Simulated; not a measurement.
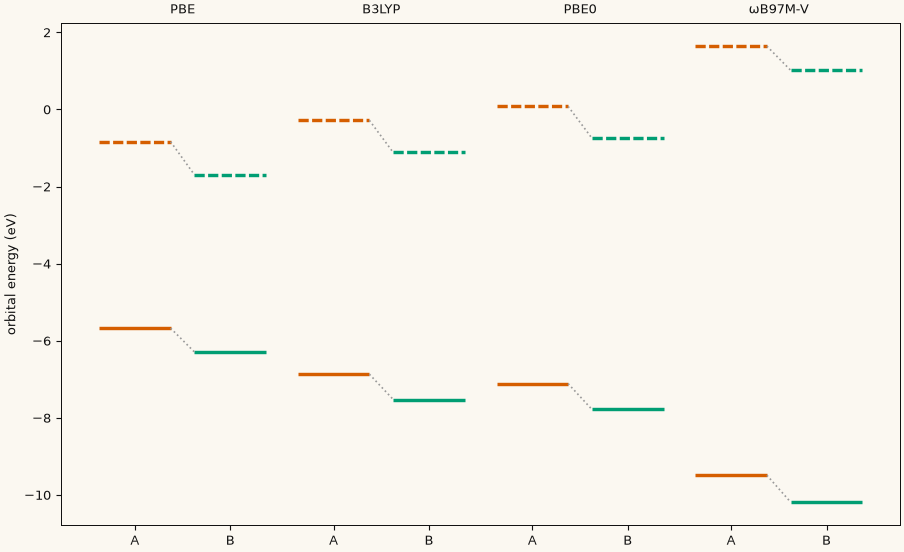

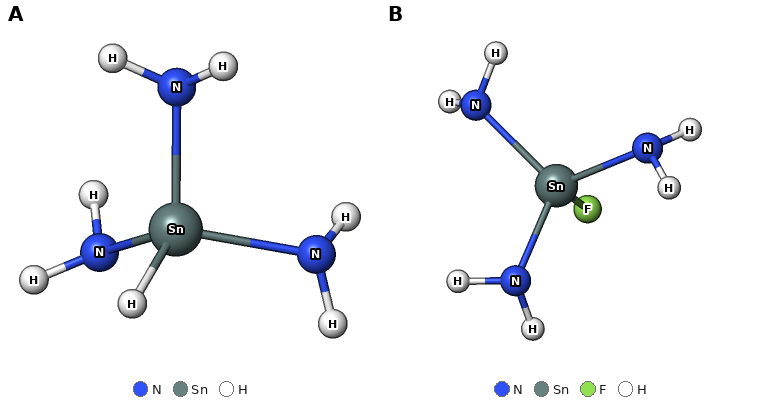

One change: A, SnN₃H₇ (SMILES [NH2][SnH]([NH2])[NH2]), becomes B, SnN₃H₆F (SMILES [NH2][Sn]([NH2])([NH2])[F]). H on Sn is replaced by F. HOMO (solid) and LUMO (dashed) computed in def2-TZVPP at PBE0-D4/def2-TZVP geometries, both minima by their frequencies, gas phase. Empty levels above zero depend strongly on the basis.

Q: What does the change do to HOMO and LUMO?

A: PBE: the HOMO falls by 0.62 eV, the LUMO falls by 0.86 eV, and the separation goes from 4.84 to 4.60 eV. B3LYP: the HOMO falls by 0.66 eV, the LUMO falls by 0.83 eV, and the separation goes from 6.59 to 6.41 eV. PBE0: the HOMO falls by 0.67 eV, the LUMO falls by 0.83 eV, and the separation goes from 7.19 to 7.04 eV. ωB97M-V: the HOMO falls by 0.70 eV, the LUMO falls by 0.63 eV, and the separation goes from 11.13 to 11.20 eV.

Q: Do the functionals agree on the effect?

A: They agree on the direction for both levels; the HOMO shift lies between −0.70 and −0.62 eV and the LUMO shift between −0.86 and −0.63 eV, while the separations themselves differ by up to 6.6 eV between functionals.

Note: core potentials past krypton; spin-orbit coupling is left out, and with Sn it can shift these values.
